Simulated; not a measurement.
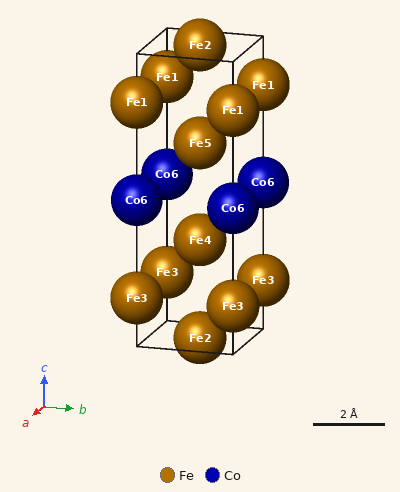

The structure (spheres-only view of the cell of the calculation, seen slightly off an axis; atoms are numbered from 1 in the order of the input).

# Single-point calculation of Fe$_{5}$Co

The run: single-point calculation of Fe$_{5}$Co (P4/mmm, 6 atoms in the cell). Method and program: DFT, PBE, plane waves, PAW, spin-polarised.

The structure was made by a generator, so it may or may not be a known phase. Figures and captions count atoms from 1; the log counts them from 0 in places.

## Output
```
Engine: dft, x86_64-unknown-linux-gnu
Pseudopotentials: kind: paw
Pseudopotential: Fe, paw, valence charge 16, recommended cutoff 420 eV (normal), Fe.paw
Pseudopotential: Co, paw, valence charge 17, recommended cutoff 420 eV (normal), Co.paw
Functional definition: PBE
  parameter kappa = 0.804
  parameter beta = 0.06672455060314922
  exchange = pbe_x(kappa = kappa, mu = beta*pi^2/3)
  correlation = pbe_c(beta = beta)
Crystal: 6 atoms, lattice volume = 69.196 Å³
Basis set: ecut = 420 eV, 1353 PW (Γ), exchange–correlation on 40×40×120 points (8 copies of the dense FFT grid, shifted against one another)
Bands: 68, of which v1, the nominal top of the filled ones, is band 49 counted from 1 (48 counted from 0)
Symmetry: 16 space group operations
Space group: P4/mmm (ITA 123), of the structure as read, at distance tolerance 4.1e-5 Å
Magnetic group: BNS 123.339 (UNI 999), of the structure as read, at distance tolerance 4.1e-5 Å
k-points: 45 of 324
Non-local potential: Fe, projectors of the file, l = 0: 3, l = 1: 2, l = 2: 3, l = 3: 1
Non-local potential: Co, projectors of the file, l = 0: 3, l = 1: 2, l = 2: 3, l = 3: 1
PAW form: soft (Blöchl's): semilocal exchange-correlation on the pseudo side does not see the compensation charge
PAW one-centre angular grid: Fe, 590 points (default); XC on 64 Gauss nodes
PAW one-centre angular grid: Co, 590 points (default); XC on 64 Gauss nodes
Initial density: superposition of atomic densities (chi_scale 0.1, normalization cell)
Starting moments: Σ|m| = 15.63 μB on 6 of 6 sites
Initial wavefunctions: pseudopotential atomic-orbital guess
Functional: x = pbe(κ = 0.804, μ = 0.2195149727645171), c = pbe(β = 0.06672455060314922)
SCF iter   1: F=—  HF=-27528.247077 eV  |F-HF|=—  |Δ(HF+E_count)|=         —  Δρ=7.35e-2 (↑6.58e-2 ↓7.35e-2)  dr2=7.34e0  dr2_m=5.94e-1  M=13.497 μB ∫|m|=13.717 μB  β_m=0.30  ethr=3.10e-3  ⟨swp⟩=4.8  Hψ=19468  notcnv=0  defer=4
Mixer restart at iter 1: flushing history
preconditioner: auto → Kerker (q_TF=auto, 2.886 Å⁻¹)  [metal: Δε(μ)=0.008 eV  Ē_g=8.069 eV  σ=0.025 eV  W_gap=0.08  n_scr=26 (ndim 8)  ℏωp=31.2 eV  f_vac=0.000  D(μ)=4.04/eV (n_scr^D=48)]
spin=Collinear: Kerker preconditioning applied to the charge; magnetization (m = ρ↑ − ρ↓) channel mixes plain (no charge-response kernel on spin).
SCF iter   2: F=—  HF=-27525.925463 eV  |F-HF|=—  |Δ(HF+E_count)|=    2.32e0  Δρ=3.90e-2 (↑1.44e-2 ↓3.90e-2)  dr2=1.07e0  dr2_m=2.90e-1  M=13.871 μB ∫|m|=14.233 μB  β_m=0.37  ethr=3.10e-3  ⟨swp⟩=2.3  Hψ=9880  notcnv=0  defer=637
SCF iter   3: F=—  HF=-27527.173871 eV  |F-HF|=—  |Δ(HF+E_count)|=    1.25e0  Δρ=1.77e-2 (↑1.77e-2 ↓1.76e-2)  dr2=2.03e-1  dr2_m=1.67e-1  M=13.982 μB ∫|m|=14.523 μB  β_m=0.66  ethr=1.10e-3  ⟨swp⟩=2.0  Hψ=7503  notcnv=0  defer=637
SCF iter   4: F=—  HF=-27528.591475 eV  |F-HF|=—  |Δ(HF+E_count)|=    1.42e0  Δρ=1.70e-2 (↑1.70e-2 ↓1.19e-2)  dr2=2.79e-1  dr2_m=4.09e-2  M=13.992 μB ∫|m|=14.712 μB  β_m=0.73  ethr=2.09e-4  ⟨swp⟩=2.8  Hψ=10978  notcnv=0  defer=641
SCF iter   5: F=—  HF=-27528.739427 eV  |F-HF|=—  |Δ(HF+E_count)|=   1.48e-1  Δρ=1.06e-2 (↑1.06e-2 ↓4.21e-3)  dr2=9.77e-2  dr2_m=1.11e-2  M=13.964 μB ∫|m|=14.728 μB  β_m=0.63  ethr=2.09e-4  ⟨swp⟩=2.5  Hψ=12473  notcnv=0  defer=641
SCF iter   6: F=—  HF=-27528.743315 eV  |F-HF|=—  |Δ(HF+E_count)|=   3.89e-3  Δρ=1.71e-3 (↑1.68e-3 ↓1.71e-3)  dr2=2.70e-3  dr2_m=5.00e-4  M=13.877 μB ∫|m|=14.655 μB  β_m=0.81  ethr=1.01e-4  ⟨swp⟩=2.5  Hψ=9874  notcnv=0  defer=646
SCF iter   7: F=—  HF=-27528.745153 eV  |F-HF|=—  |Δ(HF+E_count)|=   1.84e-3  Δρ=1.99e-3 (↑1.99e-3 ↓8.54e-4)  dr2=3.03e-3  dr2_m=6.65e-4  M=13.885 μB ∫|m|=14.672 μB  β_m=0.81  ethr=2.78e-6  ⟨swp⟩=2.0  Hψ=11786  notcnv=0  defer=652
SCF iter   8: F=—  HF=-27528.744814 eV  |F-HF|=—  |Δ(HF+E_count)|=   3.39e-4  Δρ=6.03e-4 (↑6.03e-4 ↓5.90e-4)  dr2=5.31e-4  dr2_m=1.01e-4  M=13.874 μB ∫|m|=14.664 μB  β_m=0.91  ethr=2.78e-6  ⟨swp⟩=2.0  Hψ=8874  notcnv=0  defer=652
SCF iter   9: F=—  HF=-27528.744781 eV  |F-HF|=—  |Δ(HF+E_count)|=   3.26e-5  Δρ=5.32e-4 (↑5.32e-4 ↓3.34e-4)  dr2=3.82e-4  dr2_m=2.82e-5  M=13.874 μB ∫|m|=14.664 μB  β_m=0.88  ethr=5.47e-7  ⟨swp⟩=2.0  Hψ=8177  notcnv=0  defer=652
SCF iter  10: F=—  HF=-27528.744784 eV  |F-HF|=—  |Δ(HF+E_count)|=   3.03e-6  Δρ=1.78e-4 (↑1.06e-4 ↓1.78e-4)  dr2=4.01e-5  dr2_m=3.52e-6  M=13.871 μB ∫|m|=14.661 μB  β_m=0.94  ethr=3.94e-7  ⟨swp⟩=2.0  Hψ=7199  notcnv=0  defer=652
SCF iter  11: F=—  HF=-27528.744775 eV  |F-HF|=—  |Δ(HF+E_count)|=   9.02e-6  Δρ=8.28e-5 (↑8.28e-5 ↓6.12e-5)  dr2=1.03e-5  dr2_m=2.71e-7  M=13.871 μB ∫|m|=14.661 μB  β_m=0.73  ethr=4.13e-8  ⟨swp⟩=2.3  Hψ=7954  notcnv=0  defer=652
SCF iter  12: F=—  HF=-27528.744774 eV  |F-HF|=—  |Δ(HF+E_count)|=   1.60e-6  Δρ=1.63e-5 (↑1.63e-5 ↓1.44e-5)  dr2=1.87e-7  dr2_m=6.33e-8  M=13.871 μB ∫|m|=14.660 μB  β_m=0.78  ethr=1.06e-8  ⟨swp⟩=2.1  Hψ=8690  notcnv=0  defer=652
SCF iter  13: F=—  HF=-27528.744774 eV  |F-HF|=—  |Δ(HF+E_count)|=   1.38e-7  Δρ=8.28e-6 (↑8.28e-6 ↓7.43e-6)  dr2=7.09e-8  dr2_m=1.34e-8  M=13.871 μB ∫|m|=14.660 μB  β_m=0.89  ethr=1.93e-10  ⟨swp⟩=2.0  Hψ=8465  notcnv=0  defer=652
SCF iter  14: F=—  HF=-27528.744774 eV  |F-HF|=—  |Δ(HF+E_count)|=   3.46e-8  Δρ=5.07e-6 (↑5.01e-6 ↓5.07e-6)  dr2=4.23e-8  dr2_m=2.80e-9  M=13.871 μB ∫|m|=14.660 μB  β_m=0.76  ethr=7.31e-11  ⟨swp⟩=2.0  Hψ=10497  notcnv=0  defer=652
SCF iter  15: F=-27528.744774 eV  HF=-27528.744774 eV  |F-HF|=1.84e-8  |Δ(HF+E_count)|=   3.89e-9  Δρ=4.77e-6 (↑1.37e-6 ↓4.77e-6)  dr2=2.11e-8  dr2_m=2.52e-9  M=13.871 μB ∫|m|=14.660 μB  ethr=4.36e-11  ⟨swp⟩=7.5  Hψ=26589  notcnv=0
SCF 1 converged in 15 iterations: F = -27528.744774 eV  dr2 = 2.11e-8
  greatest PAW one-centre occupation: 1.002 electrons in one spin orbital (limit 2), on the Fe atom at site 4 (counted from 0), in its partial waves of l = 1
```

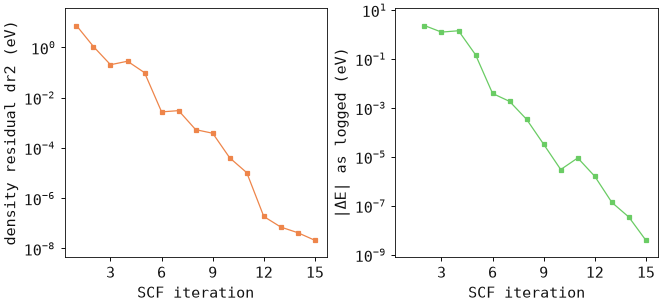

Convergence of the self-consistent field: density residual dr2 and size of the energy change against the SCF iteration. The residual falls almost steadily, with no more than small rises.

```
SCF converged after 15 iterations
Magnetization: 13.8706 μB (55.4353 up, 41.5647 down)
Absolute magnetization: 14.6613 μB (∫|ρ↑−ρ↓|, with the PAW one-centre terms)
Spin contamination: 0.2532 ħ² per cell (⟨S²⟩ above its minimum at these occupations)
Per-site moments (μB) at R_I (Å): [(2.3905534571709675, 1.0152335630696436), (2.3152564351076768, 1.0152335630696436), (2.390553457170968, 1.0152335630696436), (2.6409140167305423, 1.0143536839909546), (2.6409140167305427, 1.0143536839909546), (1.805620756364326, 1.0143536839909546)]
Free energy (F): -27528.744774 eV
Harris-Foulkes:  -27528.744774 eV  (|F-HF|=1.84e-8)
Internal energy: -27528.735862 eV  (E = F + TS)
E sigma→0 (E₀):  -27528.740318 eV
Entropy (-TS):   -0.008912 eV (-1.485 meV/atom)
Fermi energy:    18.157559 eV
--- Per-component energies (eV) ---
  E_band       = -1346.494106
  E_kinetic    = 2200.707248
  E_local      = -13351.904094  (includes V_loc(G=0)·N_el)
  E_nonlocal   = 1550.856020
  E_hartree    = 5600.808660
  E_xc         = -746.974750
  E_vxc        = -962.193329  (∫ρ·V_xc dr)
  E_paw        = -8348.865206  (= ΣΔE_a)
  E_vpaw       = -1985.581262  (= ΣTr[D̂ρ^β])
  E_aug_tail   = 0.003362  (compensation charges beyond the density's cutoff)
  E_ewald      = -14433.367101
  E_smearing   = -0.008912  (= −TS)
  E_closure    = 0.000000  (closes the sum)
  Σ components = -27528.744774   (vs F -27528.744774, Δ=0.00e0)
--- Forces (eV/Å), atoms counted from 1 ---
  atom   1  Fe     0.00000000     0.00000000     0.03240363
  atom   2  Fe    -0.00000000    -0.00000000    -0.00000000
  atom   3  Fe    -0.00000000     0.00000000    -0.03240363
  atom   4  Fe     0.00000000     0.00000000    -0.00417830
  atom   5  Fe     0.00000000     0.00000000     0.00417830
  atom   6  Co     0.00000000     0.00000000     0.00000000
  max |Σ_I F_I| component: 6.94e-18 eV/Å
--- Stress (GPa, compression-positive) ---
        0.178937      -0.000000      -0.000000
       -0.000000       0.178937      -0.000000
       -0.000000      -0.000000      -0.661934
  P = ⅓ Tr σ = -0.1014 GPa (-1.014 kbar)
--- Band table (eV; the first three rows and the last of 90) ---
  k-point 0 ↑: bands = ["-78.0875", "-70.2694", "-70.2669", "-69.8819", "-69.8492", "-69.7805", "-41.3305", "-41.3276", "-41.3276", "-36.3348", "-36.3012", "-36.2850", "-36.2850", "-36.2834", "-36.2834", "-35.9725", "-35.9393", "-35.9393", "-35.9123", "-35.8511", "-35.8511", "-35.7647", "-35.7368", "-35.7368", "9.5470", "11.6024", "11.6683", "13.1926", "13.2024", "13.8122", "13.8350", "14.0943", "14.1298", "15.4672", "15.4672", "15.5758", "15.7144", "15.7144", "15.8388", "15.9029", "15.9029", "15.9469", "16.2386", "16.2519", "16.6836", "16.7064", "16.7064", "16.8055", "16.8055", "16.8860", "17.2714", "17.2722", "17.2921", "17.4393", "18.0364", "18.0364", "18.0892", "20.5779", "20.7676", "27.5764", "27.7254", "27.7254", "31.2499", "31.2499", "31.3755", "31.3755", "33.3258", "33.3384"]
  k-point 1 ↑: bands = ["-78.0875", "-70.2693", "-70.2669", "-69.8819", "-69.8493", "-69.7804", "-41.3305", "-41.3276", "-41.3276", "-36.3344", "-36.3017", "-36.2848", "-36.2848", "-36.2837", "-36.2837", "-35.9728", "-35.9393", "-35.9393", "-35.9117", "-35.8511", "-35.8511", "-35.7649", "-35.7368", "-35.7368", "9.6842", "10.7920", "12.5498", "13.2419", "13.2527", "13.6789", "13.7597", "13.7749", "14.5365", "15.4600", "15.4636", "15.4636", "15.5952", "15.7214", "15.7214", "15.9575", "15.9575", "16.0432", "16.2475", "16.3987", "16.3987", "16.5040", "16.6936", "16.8418", "17.0741", "17.1493", "17.1493", "17.1571", "17.5348", "17.5815", "17.9348", "17.9348", "18.0690", "19.1198", "22.5805", "26.6043", "27.9866", "27.9866", "29.8917", "29.8917", "32.9486", "32.9486", "33.3580", "33.8800"]
  k-point 2 ↑: bands = ["-78.0875", "-70.2693", "-70.2670", "-69.8819", "-69.8493", "-69.7805", "-41.3305", "-41.3276", "-41.3276", "-36.3340", "-36.3021", "-36.2843", "-36.2843", "-36.2842", "-36.2842", "-35.9731", "-35.9393", "-35.9393", "-35.9111", "-35.8511", "-35.8511", "-35.7652", "-35.7368", "-35.7368", "9.9928", "10.2381", "13.2590", "13.2912", "13.3400", "13.4297", "13.5695", "13.5774", "14.9846", "15.0106", "15.4603", "15.4603", "15.6194", "15.7266", "15.7266", "15.9561", "16.1191", "16.1191", "16.1339", "16.1339", "16.4167", "16.7045", "16.7744", "16.7769", "16.8050", "17.1150", "17.4098", "17.4098", "17.6680", "17.7682", "17.7682", "18.0442", "18.0500", "18.1086", "24.6378", "24.6727", "28.6095", "28.6095", "28.8827", "28.8827", "33.3829", "33.7638", "34.7011", "34.7011"]
  k-point 44 ↓: bands = ["-75.8526", "-67.1472", "-67.1443", "-67.0594", "-67.0180", "-67.0153", "-39.1901", "-39.1901", "-39.1553", "-33.4004", "-33.3947", "-33.3559", "-33.3520", "-33.2855", "-33.2761", "-33.2615", "-33.2442", "-33.1797", "-33.1342", "-33.1139", "-33.1101", "-33.0925", "-33.0149", "-33.0104", "14.6342", "14.8019", "14.9136", "15.0657", "15.8817", "15.9229", "16.1297", "16.2957", "16.3347", "16.3432", "16.4578", "16.4723", "16.5362", "16.5592", "17.4592", "17.4899", "17.5814", "17.6304", "18.9590", "19.0561", "19.5374", "19.8217", "19.8892", "20.0493", "20.1010", "20.1318", "20.1423", "20.2145", "20.2284", "20.2559", "21.6051", "21.8606", "22.1365", "22.2990", "25.8191", "25.8684", "26.2804", "26.8335", "26.9803", "27.4415", "27.4875", "27.5339", "28.3733", "28.4765"]
```

The run was set up as follows.

## Input
```yaml
crystal:
  lattice:
    - [2.8424290908, 0.0, 0.0]
    - [0.0, 2.8424290908, 0.0]
    - [0.0, 0.0, 8.564434928]
  atoms:
    - { symbol: Fe, position: [0.0, 0.0, 0.8341459527], spin: 2.64 }
    - { symbol: Fe, position: [0.5, 0.5, 0.0], spin: 2.56 }
    - { symbol: Fe, position: [0.0, 0.0, 0.1658540473], spin: 2.64 }
    - { symbol: Fe, position: [0.5, 0.5, 0.3345778646], spin: 2.9 }
    - { symbol: Fe, position: [0.5, 0.5, 0.6654221354], spin: 2.9 }
    - { symbol: Co, position: [0.0, 0.0, 0.5], spin: 1.99 }
basis:
  ecutwfc: 420
kpoints:
  mp_grid: { grid: [9, 9, 4] }
hamiltonian:
  xc: pbe
scf:
  occupations: { method: fermi_dirac, width: 0.025 }
output:
  forces: true
  eigenvalues: true
  stress: true
magnetization:
  spin_polarized: true
```

Run as:
```bash
dft run input.yaml --threads 1 --pin off --max-ram 2560MiB --backend cpu --events-out ev --progress --plain --runs-dir out
```

## Key numbers

| quantity | value |
| --- | --- |
| outcome | converged |
| space group (tolerance 0.01 Å) | P4/mmm (123) |
| electrons treated | 97 |
| free energy | −27528.7448 eV |
| Fermi energy | 18.158 eV |
| gap on the k-point mesh | none (metallic) |
| net moment of the cell | 13.87 μB |
| integrated absolute moment | 14.66 μB |
| pressure | −0.10 GPa |
| largest force (length of the vector) | 0.032 eV/Å |
| hardware | 1 thread of Intel Xeon @ 2.50GHz (Skylake/Cascade Lake), 32 GiB of memory available, shared host |
| wall time | 43 s |
| peak memory | 0.7 GiB |

## Remarks

Settings chosen away from the usual ones: kpoints.mp_grid.grid set to [9, 9, 4] (from [14, 14, 6]); scf.occupations.method set to fermi_dirac (from gaussian); scf.occupations.width set to 0.025 (from 0.1). These settings are looser than, or depart from, a standard set-up, so the numbers are not reference values for this system.
